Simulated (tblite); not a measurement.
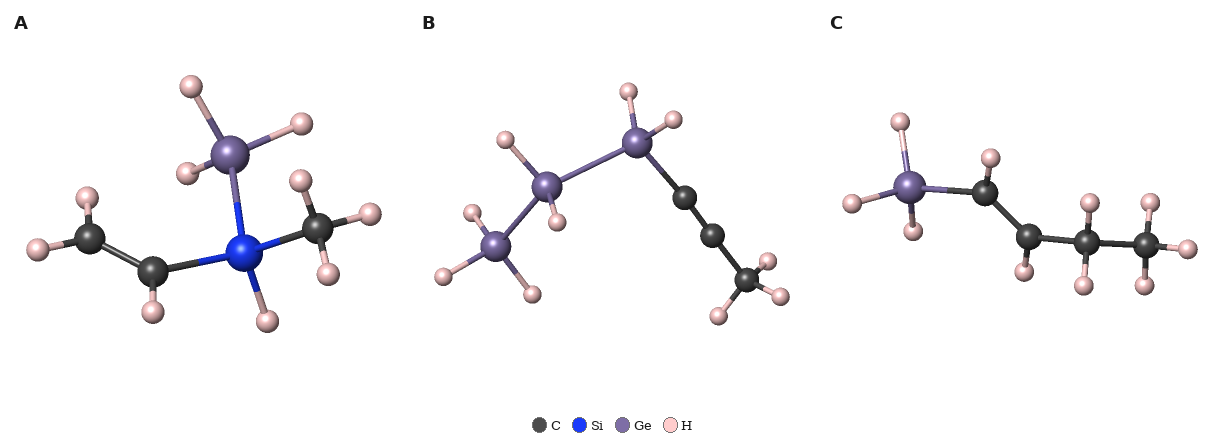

Figure made from data computed with tblite.

Q: Match each picture to its SMILES.
(1) C=C[Si@H](C)[GeH3]
(2) CC#[C][GeH2][GeH2][GeH3]
(3) CC/C=[CH]/[GeH3]

A: A is (1), B is (2), C is (3).

Timing: 3 timed runs behind this (inputs of 15 to 16 atoms) needed 0.3 to 0.54 s of wall time each, on one thread of Arm Neoverse V2. The hosts were shared with other jobs, which can slow a run.
